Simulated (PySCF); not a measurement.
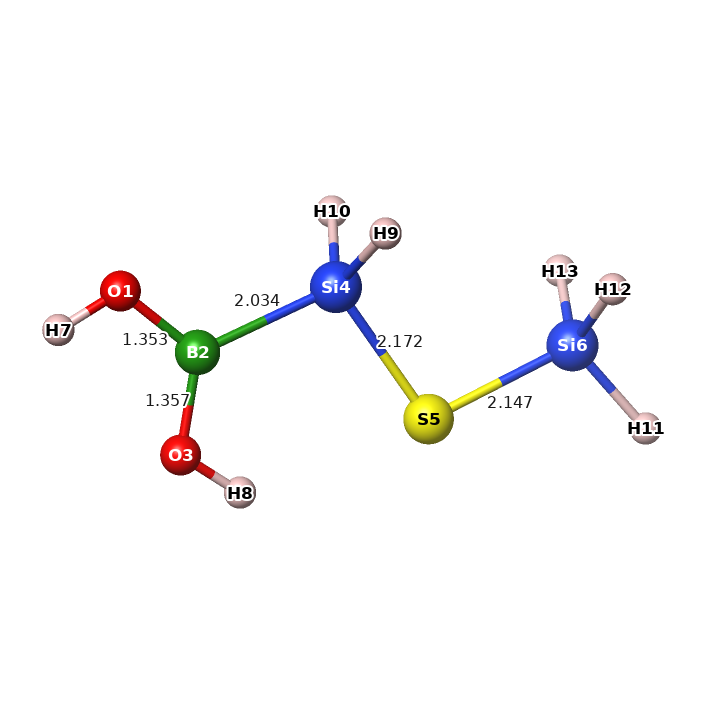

Bond lengths are marked in Å; every bond is drawn as one stick. The geometry was computed by an optimisation with PBE0-D3(BJ)/def2-SVP. No frequency run is at hand to confirm it as a minimum.

Which of the marked bonds are single, double, triple or aromatic?

Answer. O1–B2 single; B2–O3 single; B2–Si4 single; Si4–S5 single; S5–Si6 single.

Write the SMILES.

Answer. OB(O)[SiH2]S[SiH3]

Time and hardware: the PBE0-D3(BJ)/def2-SVP geometry optimisation behind this (13 atoms in its input) took 36 s of wall time on one thread (processor not recorded).
